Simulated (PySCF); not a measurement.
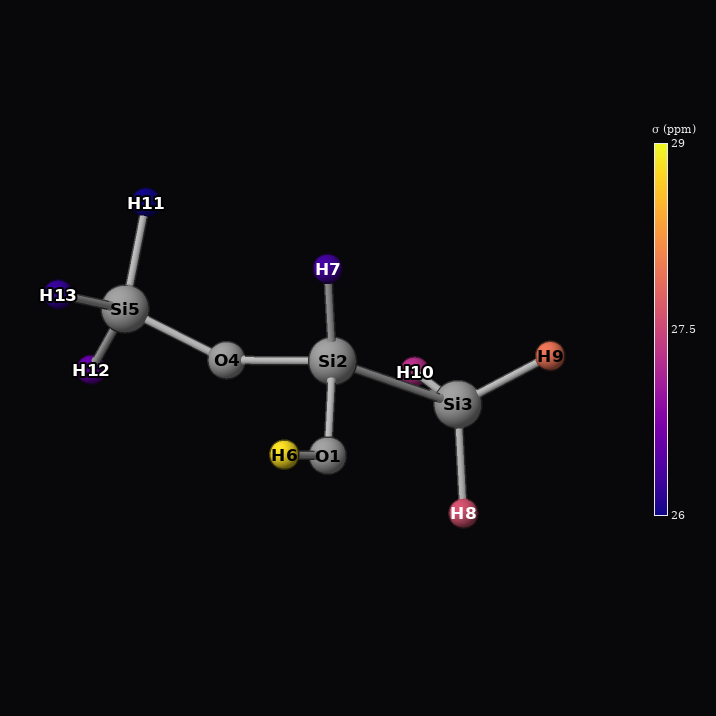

Atoms are coloured by their isotropic NMR shieldings (H only, the others grey). Geometry: a frame of a GFN2-xTB molecular-dynamics simulation, not a minimum. Method: GIAO PBE0/pcSseg-1 NMR shielding, non-relativistic, gas phase (PySCF 2.14.0).

Which H atom is the most shielded (lowest chemical shift)?

H6 (28.81 ppm).

Which H atom is the least shielded (highest chemical shift)?

H11 (26.01 ppm).

How wide is the range of H shifts?

2.80 ppm.

List the isotropic NMR shieldings of the H atoms.

```csv
atom,σ (ppm)
H6,28.81
H7,26.31
H8,27.62
H9,27.96
H10,27.28
H11,26.01
H12,26.56
H13,26.23
```

The PBE0/pcSseg-1 NMR shielding run behind this (13 atoms in its input) took 34 s of wall time on one thread (processor not recorded).
